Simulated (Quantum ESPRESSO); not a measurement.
**Sb: geometry relaxation (part 1 of 4)**

The run: geometry relaxation of Sb (2 atoms in the cell). Method and program: Kohn-Sham DFT of a periodic cell, PBE with D2, GBRV 1.5 PBE, no spin polarisation (Quantum ESPRESSO 7.5).

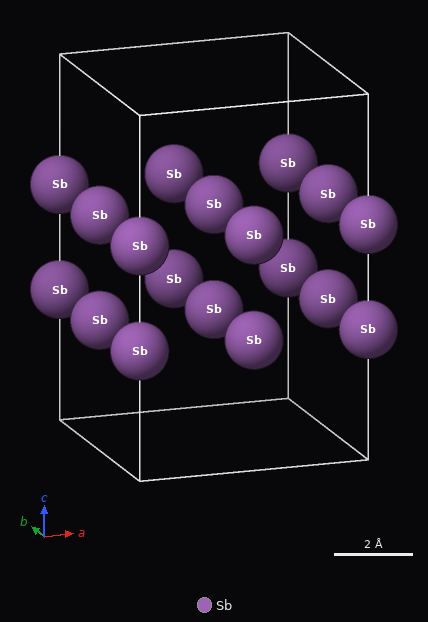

The starting structure (spheres-only view of the 2 × 2 repeat of the cell, with the vacuum cut short, seen slightly off an axis). An atom can appear more than once, as a periodic image.

### Input file
```
&CONTROL
  calculation = 'relax'
  prefix = 'pwscf'
  outdir = './tmp'
  pseudo_dir = './pseudo'
  tprnfor = .true.
  disk_io = 'low'
  nstep = 30
  forc_conv_thr = 0.001
  etot_conv_thr = 0.0001
  max_seconds = 2720
/
&SYSTEM
  ibrav = 0
  celldm(1) = 8
  nat = 2
  ntyp = 1
  ecutwfc = 40
  ecutrho = 200
  nbnd = 22
  occupations = 'smearing'
  smearing = 'mv'
  degauss = 0.00734986
  vdw_corr = 'grimme-d2'
/
&ELECTRONS
  conv_thr = 4d-08
  electron_maxstep = 150
  mixing_beta = 0.3
  mixing_mode = 'local-TF'
  tqr = .true.
/
&IONS
  upscale = 10
  ion_dynamics = 'bfgs'
/
ATOMIC_SPECIES
Sb   121.7600 sb_pbe_v1.4.uspp.F.UPF
CELL_PARAMETERS alat
  0.7401443069169   0.0000000000000   0.0000000000000
  0.0000000000000   0.7401443069169   0.0000000000000
  0.0000000000000   0.0000000000000   7.4077264085330
ATOMIC_POSITIONS crystal
Sb     0.0000000000    0.0000000000    0.2420100000
Sb     0.0000000000    0.0000000000    0.3319700000
K_POINTS automatic
9 9 1 0 0 0
```

### File pp_density.in
```
&INPUTPP
  prefix = 'pwscf'
  outdir = './tmp'
  filplot = 'density.dat'
  plot_num = 0
/
&PLOT
  nfile = 1
  filepp(1) = 'density.dat'
  iflag = 3
  output_format = 6
  fileout = 'density.cube'
/
```

### File pp_potential.in
```
&INPUTPP
  prefix = 'pwscf'
  outdir = './tmp'
  filplot = 'potential.dat'
  plot_num = 11
/
&PLOT
  nfile = 1
  filepp(1) = 'potential.dat'
  iflag = 3
  output_format = 6
  fileout = 'potential.cube'
/
```

Command:
```bash
OMP_NUM_THREADS=1 mpirun -n 2 pw.x -nk 2 -in pw.in > pw.out
OMP_NUM_THREADS=1 mpirun -n 1 pp.x -in pp_density.in > pp_density.out
OMP_NUM_THREADS=1 mpirun -n 1 pp.x -in pp_potential.in > pp_potential.out
```

### Log
```
This program is part of the open-source Quantum ESPRESSO suite
     for quantum simulation of materials; please cite
         "P. Giannozzi et al., J. Phys.:Condens. Matter 21 395502 (2009);
         "P. Giannozzi et al., J. Phys.:Condens. Matter 29 465901 (2017);
         "P. Giannozzi et al., J. Chem. Phys. 152 154105 (2020);
          URL
     in publications or presentations arising from this work. More details at

     Message from routine setup:
     using ibrav=0 with symmetry is DISCOURAGED, use correct ibrav instead

     K-points division:     npool     =       2
     Subspace diagonalization in iterative solution of the eigenvalue problem:
     a serial algorithm will be used

     G-vector sticks info
     --------------------
     sticks:   dense  smooth     PW     G-vecs:    dense   smooth      PW
     Sum         553     437    137                99203    70843   12059

     Using Slab Decomposition

     bravais-lattice index     =            0
     lattice parameter (alat)  =       8.0000  a.u.
     unit-cell volume          =    2077.7233 (a.u.)^3
     number of atoms/cell      =            2
     number of atomic types    =            1
     number of electrons       =        30.00
     number of Kohn-Sham states=           22
     kinetic-energy cutoff     =      40.0000  Ry
     charge density cutoff     =     200.0000  Ry
     scf convergence threshold =      4.0E-08
     mixing beta               =       0.3000
     number of iterations used =            8  local-TF  mixing
     energy convergence thresh.=      1.0E-04
     force convergence thresh. =      1.0E-03
     Exchange-correlation=  SLA  PW   PBX  PBC
                           (   1   4   3   4   0   0   0)
     nstep                     =           30

     celldm(1)=   8.000000  celldm(2)=   0.000000  celldm(3)=   0.000000
     celldm(4)=   0.000000  celldm(5)=   0.000000  celldm(6)=   0.000000

     crystal axes: (cart. coord. in units of alat)
               a(1) = (   0.740144   0.000000   0.000000 )
               a(2) = (   0.000000   0.740144   0.000000 )
               a(3) = (   0.000000   0.000000   7.407726 )

     reciprocal axes: (cart. coord. in units 2 pi/alat)
               b(1) = (  1.351088  0.000000  0.000000 )
               b(2) = (  0.000000  1.351088  0.000000 )
               b(3) = (  0.000000  0.000000  0.134994 )

     PseudoPot. # 1 for Sb read from file:
     sb_pbe_v1.4.uspp.F.UPF
     Pseudo is Ultrasoft + core correction, Zval = 15.0
     Generated by new atomic code, or converted to UPF format
     Using radial grid of  891 points,  6 beta functions with:
                l(1) =   0
                l(2) =   0
                l(3) =   1
                l(4) =   1
                l(5) =   2
                l(6) =   2
     Q(r) pseudized with  8 coefficients,  rinner =    1.350   1.350   1.350
                                                       1.350   1.350

     atomic species   valence    mass     pseudopotential
     Sb               15.00   121.76000     Sb( 1.00)

      8 Sym. Ops. (no inversion) found

   Cartesian axes

     site n.     atom                  positions (alat units)
         1        Sb     tau(   1) = (   0.0000000   0.0000000   1.7927439  )
         2        Sb     tau(   2) = (   0.0000000   0.0000000   2.4591429  )

     -------------------------------------------------
     Parameters for Dispersion (Grimme-D2) Correction:
     -------------------------------------------------
       atom      VdW radius       C_6

        Sb         3.555       1333.532

     number of k points=    15  Marzari-Vanderbilt smearing, width (Ry)=  0.0073
                       cart. coord. in units 2pi/alat
        k(    1) = (   0.0000000   0.0000000   0.0000000), wk =   0.0246914
        k(    2) = (   0.0000000   0.1501209   0.0000000), wk =   0.0987654
        k(    3) = (   0.0000000   0.3002418   0.0000000), wk =   0.0987654
        k(    4) = (   0.0000000   0.4503626   0.0000000), wk =   0.0987654
        k(    5) = (   0.0000000   0.6004835   0.0000000), wk =   0.0987654
        k(    6) = (   0.1501209   0.1501209   0.0000000), wk =   0.0987654
        k(    7) = (   0.1501209   0.3002418   0.0000000), wk =   0.1975309
        k(    8) = (   0.1501209   0.4503626   0.0000000), wk =   0.1975309
        k(    9) = (   0.1501209   0.6004835   0.0000000), wk =   0.1975309
        k(   10) = (   0.3002418   0.3002418   0.0000000), wk =   0.0987654
        k(   11) = (   0.3002418   0.4503626   0.0000000), wk =   0.1975309
        k(   12) = (   0.3002418   0.6004835   0.0000000), wk =   0.1975309
        k(   13) = (   0.4503626   0.4503626   0.0000000), wk =   0.0987654
        k(   14) = (   0.4503626   0.6004835   0.0000000), wk =   0.1975309
        k(   15) = (   0.6004835   0.6004835   0.0000000), wk =   0.0987654

     Dense  grid:    99203 G-vectors     FFT dimensions: (  27,  27, 270)

     Smooth grid:    70843 G-vectors     FFT dimensions: (  24,  24, 240)
     Real space treatment of Q(r)

     Initializing real-space augmentation for DENSE grid
     Message from routine real_space_q:
     integrated real space q too different from target q
     Largest difference:   0.000111 for atom type # 1

     Initial potential from superposition of free atoms

     starting charge      28.0000, renormalised to      30.0000

     negative rho (up, down):  7.741E-04 0.000E+00
     Starting wfcs are   18 randomized atomic wfcs +    4 random wfcs

     Self-consistent Calculation

     iteration #  1     ecut=    40.00 Ry     beta= 0.30
     Davidson diagonalization with overlap
     ethr =  1.00E-02,  avg # of iterations =  9.9

     negative rho (up, down):  1.521E-02 0.000E+00

     total energy              =    -370.49645320 Ry
     estimated scf accuracy    <       2.27423105 Ry

     iteration #  2     ecut=    40.00 Ry     beta= 0.30
     Davidson diagonalization with overlap
     ethr =  7.58E-03,  avg # of iterations =  1.0

     negative rho (up, down):  5.506E-02 0.000E+00

     total energy              =    -369.69300374 Ry
     estimated scf accuracy    <       1.43798389 Ry

     iteration #  3     ecut=    40.00 Ry     beta= 0.30
     Davidson diagonalization with overlap
     ethr =  4.79E-03,  avg # of iterations =  2.0

     negative rho (up, down):  5.678E-02 0.000E+00

     total energy              =    -369.96193079 Ry
     estimated scf accuracy    <       0.40117876 Ry

     iteration #  4     ecut=    40.00 Ry     beta= 0.30
     Davidson diagonalization with overlap
     ethr =  1.34E-03,  avg # of iterations =  2.0

     negative rho (up, down):  5.751E-02 0.000E+00

     total energy              =    -369.89080580 Ry
     estimated scf accuracy    <       0.62399826 Ry

     iteration #  5     ecut=    40.00 Ry     beta= 0.30
     Davidson diagonalization with overlap
     ethr =  1.34E-03,  avg # of iterations =  1.3

     negative rho (up, down):  5.299E-02 0.000E+00

     total energy              =    -369.92217519 Ry
     estimated scf accuracy    <       0.00850276 Ry

     iteration #  6     ecut=    40.00 Ry     beta= 0.30
     Davidson diagonalization with overlap
     ethr =  2.83E-05,  avg # of iterations =  4.8

     negative rho (up, down):  5.011E-02 0.000E+00

     total energy              =    -369.92256763 Ry
     estimated scf accuracy    <       0.00465138 Ry

     iteration #  7     ecut=    40.00 Ry     beta= 0.30
     Davidson diagonalization with overlap
     ethr =  1.55E-05,  avg # of iterations =  1.8

     negative rho (up, down):  3.401E-02 0.000E+00

     total energy              =    -369.92093963 Ry
     estimated scf accuracy    <       0.00435184 Ry

     iteration #  8     ecut=    40.00 Ry     beta= 0.30
     Davidson diagonalization with overlap
     ethr =  1.45E-05,  avg # of iterations =  5.9

     negative rho (up, down):  2.419E-02 0.000E+00

     total energy              =    -369.91972827 Ry
     estimated scf accuracy    <       0.00262393 Ry

     iteration #  9     ecut=    40.00 Ry     beta= 0.30
     Davidson diagonalization with overlap
     ethr =  8.75E-06,  avg # of iterations =  6.1

     negative rho (up, down):  1.620E-02 0.000E+00

     total energy              =    -369.91936326 Ry
     estimated scf accuracy    <       0.00141171 Ry

     iteration # 10     ecut=    40.00 Ry     beta= 0.30
     Davidson diagonalization with overlap
     ethr =  4.71E-06,  avg # of iterations =  6.9

     negative rho (up, down):  1.500E-02 0.000E+00

     total energy              =    -369.91924036 Ry
     estimated scf accuracy    <       0.00076632 Ry

     iteration # 11     ecut=    40.00 Ry     beta= 0.30
     Davidson diagonalization with overlap
     ethr =  2.55E-06,  avg # of iterations =  4.5

     negative rho (up, down):  1.217E-02 0.000E+00

     total energy              =    -369.91903419 Ry
     estimated scf accuracy    <       0.00058636 Ry

     iteration # 12     ecut=    40.00 Ry     beta= 0.30
     Davidson diagonalization with overlap
     ethr =  1.95E-06,  avg # of iterations =  5.9

     negative rho (up, down):  1.196E-02 0.000E+00

     total energy              =    -369.91901753 Ry
     estimated scf accuracy    <       0.00041387 Ry

     iteration # 13     ecut=    40.00 Ry     beta= 0.30
     Davidson diagonalization with overlap
     ethr =  1.38E-06,  avg # of iterations =  1.0

     negative rho (up, down):  5.865E-03 0.000E+00

     total energy              =    -369.91838887 Ry
     estimated scf accuracy    <       0.00039492 Ry

     iteration # 14     ecut=    40.00 Ry     beta= 0.30
     Davidson diagonalization with overlap
     ethr =  1.32E-06,  avg # of iterations =  9.9

     negative rho (up, down):  1.040E-02 0.000E+00

     total energy              =    -369.91842861 Ry
     estimated scf accuracy    <       0.00002897 Ry

     iteration # 15     ecut=    40.00 Ry     beta= 0.30
     Davidson diagonalization with overlap
     ethr =  9.66E-08,  avg # of iterations =  6.5

     negative rho (up, down):  4.831E-03 0.000E+00

     total energy              =    -369.91847048 Ry
     estimated scf accuracy    <       0.00000317 Ry

     iteration # 16     ecut=    40.00 Ry     beta= 0.30
     Davidson diagonalization with overlap
     ethr =  1.06E-08,  avg # of iterations =  5.9

     negative rho (up, down):  2.510E-03 0.000E+00

     total energy              =    -369.91847943 Ry
     estimated scf accuracy    <       0.00000098 Ry

     iteration # 17     ecut=    40.00 Ry     beta= 0.30
     Davidson diagonalization with overlap
     ethr =  3.28E-09,  avg # of iterations =  5.4

     negative rho (up, down):  1.365E-03 0.000E+00

     total energy              =    -369.91847637 Ry
     estimated scf accuracy    <       0.00000013 Ry

     iteration # 18     ecut=    40.00 Ry     beta= 0.30
     Davidson diagonalization with overlap
     ethr =  4.28E-10,  avg # of iterations =  4.9

     negative rho (up, down):  5.972E-04 0.000E+00

     total energy              =    -369.91847601 Ry
     estimated scf accuracy    <       0.00000007 Ry

     iteration # 19     ecut=    40.00 Ry     beta= 0.30
     Davidson diagonalization with overlap
     ethr =  2.29E-10,  avg # of iterations =  5.1

     negative rho (up, down):  4.932E-04 0.000E+00

     End of self-consistent calculation

          k = 0.0000 0.0000 0.0000 (  8827 PWs)   bands (ev):

   -30.2611 -30.2589 -30.2499 -30.1287 -30.1287 -30.0997 -30.0941 -30.0666
   -30.0666 -30.0662 -13.2773 -11.2925  -5.1999  -0.9576   2.0842   2.1447
     2.1447   2.3996   2.4031   2.9757   3.1253   4.0046

          k = 0.0000 0.1501 0.0000 (  8836 PWs)   bands (ev):

   -30.2599 -30.2429 -30.2378 -30.1345 -30.1283 -30.1044 -30.0987 -30.0713
   -30.0662 -30.0606 -13.1057 -11.1181  -5.0353  -0.7808   0.3486   2.0214
     2.2691   2.3112   2.5903   2.5912   3.1656   3.3120

          k = 0.0000 0.3002 0.0000 (  8846 PWs)   bands (ev):

   -30.2582 -30.2103 -30.2011 -30.1492 -30.1271 -30.1163 -30.1103 -30.0833
   -30.0653 -30.0435 -12.6057 -10.6057  -4.5736  -2.2841  -0.6400  -0.2379
     2.7774   2.8128   3.1504   3.1522   3.7204   3.8643

          k = 0.0000 0.4504 0.0000 (  8822 PWs)   bands (ev):

   -30.2562 -30.1852 -30.1660 -30.1532 -30.1299 -30.1257 -30.1235 -30.0969
   -30.0642 -30.0176 -11.8509  -9.8151  -4.6722  -3.8152  -2.9719   0.5332
     3.4193   3.4263   4.0135   4.0689   4.2577   4.6108

          k = 0.0000 0.6005 0.0000 (  8828 PWs)   bands (ev):

   -30.2549 -30.1768 -30.1723 -30.1387 -30.1321 -30.1248 -30.1221 -30.1057
   -30.0635 -29.9971 -11.1262  -9.0180  -6.1520  -4.5756  -3.2681   1.3283
     2.4881   3.9459   4.8309   5.1364   5.4319   5.5435

          k = 0.1501 0.1501 0.0000 (  8827 PWs)   bands (ev):

   -30.2519 -30.2337 -30.2251 -30.1343 -30.1338 -30.1092 -30.1034 -30.0711
   -30.0708 -30.0558 -12.9341 -10.9436  -4.8709  -0.6042   0.4125   0.6230
     2.0101   2.3861   2.4541   2.7790   2.7850   3.3577

          k = 0.1501 0.3002 0.0000 (  8865 PWs)   bands (ev):

   -30.2471 -30.1958 -30.1950 -30.1487 -30.1328 -30.1215 -30.1153 -30.0829
   -30.0700 -30.0404 -12.4341 -10.4309  -4.4101  -2.1208  -0.4804  -0.0634
     1.0012   2.7110   2.9977   3.3402   3.3433   3.9126

          k = 0.1501 0.4504 0.0000 (  8864 PWs)   bands (ev):

   -30.2446 -30.1689 -30.1654 -30.1476 -30.1354 -30.1313 -30.1288 -30.0964
   -30.0689 -30.0163 -11.6790  -9.6395  -4.5082  -3.6525  -2.8082   0.7065
     1.6821   3.4053   3.6092   4.2003   4.2630   4.4387

          k = 0.1501 0.6005 0.0000 (  8851 PWs)   bands (ev):

   -30.2432 -30.1761 -30.1553 -30.1444 -30.1376 -30.1306 -30.1162 -30.1053
   -30.0681 -29.9964 -10.9536  -8.8407  -5.9880  -4.4124  -3.1082   1.4955
     2.2851   2.6656   4.0391   5.0207   5.3213   5.6198

          k = 0.3002 0.3002 0.0000 (  8880 PWs)   bands (ev):

   -30.2294 -30.1690 -30.1613 -30.1478 -30.1466 -30.1345 -30.1280 -30.0821
   -30.0815 -30.0301 -11.9336  -9.9169  -3.9525  -1.8363  -1.4294  -0.2729
     0.2352   0.5808   3.5368   3.9013   3.9027   4.4675

          k = 0.3002 0.4504 0.0000 (  8892 PWs)   bands (ev):

   -30.2210 -30.1639 -30.1494 -30.1459 -30.1424 -30.1287 -30.1267 -30.0953
   -30.0806 -30.0116 -11.1768  -9.1219  -4.0432  -3.2035  -2.3497  -0.9145
     0.7316   1.2979   4.1044   4.7537   4.8206   4.9715

          k = 0.3002 0.6005 0.0000 (  8908 PWs)   bands (ev):

   -30.2180 -30.1746 -30.1590 -30.1517 -30.1449 -30.1124 -30.1040 -30.0971
   -30.0798 -29.9943 -10.4475  -8.3152  -5.5228  -3.9510  -2.6708  -0.2888
     1.3184   2.1329   3.1583   5.0628   5.4795   5.8997

          k = 0.4504 0.4504 0.0000 (  8912 PWs)   bands (ev):

   -30.2044 -30.1654 -30.1623 -30.1618 -30.1577 -30.0942 -30.0940 -30.0929
   -30.0869 -30.0019 -10.4141  -8.3160  -3.4759  -3.2920  -2.3644  -1.9441
    -1.3114   2.0288   4.3022   4.6533   5.6733   5.7078

          k = 0.4504 0.6005 0.0000 (  8955 PWs)   bands (ev):

   -30.1977 -30.1757 -30.1726 -30.1677 -30.1610 -30.1027 -30.0932 -30.0666
   -30.0652 -29.9900  -9.6720  -7.4851  -4.8623  -3.3018  -2.7983  -1.8429
    -1.0029   2.8207   3.0036   3.9720   4.7074   6.1487

          k = 0.6005 0.6005 0.0000 (  8952 PWs)   bands (ev):

   -30.1886 -30.1863 -30.1781 -30.1715 -30.1714 -30.1018 -30.1018 -30.0425
   -30.0376 -29.9839  -8.9037  -6.5974  -4.3280  -4.2460  -2.8141  -2.6383
    -1.3862   1.7318   3.4530   3.5994   4.8086   5.0871

     the Fermi energy is    -0.9745 ev

!    total energy              =    -369.91847632 Ry
     estimated scf accuracy    <          9.4E-09 Ry
     smearing contrib. (-TS)   =      -0.00037168 Ry
     internal energy E=F+TS    =    -369.91810464 Ry

     The total energy is F=E-TS. E is the sum of the following terms:
     one-electron contribution =   -2385.80640976 Ry
     hartree contribution      =    1197.46919452 Ry
     xc contribution           =     -88.06807159 Ry
     ewald contribution        =     906.52654049 Ry
     Dispersion Correction     =      -0.03935830 Ry

     convergence has been achieved in  19 iterations

     negative rho (up, down):  4.932E-04 0.000E+00

     Forces acting on atoms (cartesian axes, Ry/au):

     atom    1 type  1   force =     0.00000000    0.00000000    0.00376126
     atom    2 type  1   force =     0.00000000    0.00000000   -0.00376126

     Total force =     0.005319     Total SCF correction =     0.000241

     BFGS Geometry Optimization
     Energy error            =      2.8E-05 Ry
     Gradient error          =      3.8E-03 Ry/Bohr

     number of scf cycles    =   1
     number of bfgs steps    =   0

     energy             new  =    -369.9184763221 Ry

     new trust radius        =       0.0037612562 bohr
     new conv_thr            =       0.0000000400 Ry

ATOMIC_POSITIONS (crystal)
Sb               0.0000000000        0.0000000000        0.2420734685
Sb               0.0000000000        0.0000000000        0.3319065315

     NEW-OLD atomic charge density approx. for the potential

     negative rho (up, down):  4.944E-04 0.000E+00

     Initializing real-space augmentation for DENSE grid
     Message from routine real_space_q:
     integrated real space q too different from target q
     Largest difference:   0.000111 for atom type # 1

     Self-consistent Calculation

     iteration #  1     ecut=    40.00 Ry     beta= 0.30
     Davidson diagonalization with overlap
     ethr =  1.00E-06,  avg # of iterations =  3.0

     Threshold (ethr) on eigenvalues was too large:
     Diagonalizing with lowered threshold

     Davidson diagonalization with overlap
     ethr =  4.39E-08,  avg # of iterations =  1.9

     negative rho (up, down):  4.803E-04 0.000E+00

     total energy              =    -369.91850286 Ry
     estimated scf accuracy    <       0.00001441 Ry

     iteration #  2     ecut=    40.00 Ry     beta= 0.30
     Davidson diagonalization with overlap
     ethr =  4.80E-08,  avg # of iterations =  1.0

     negative rho (up, down):  4.262E-04 0.000E+00
```

The PBE+D2 relaxation behind this (2 atoms in its input) took 2.7 min (wall time) on 2 MPI ranks of Arm Neoverse V1. The host was shared with other jobs.
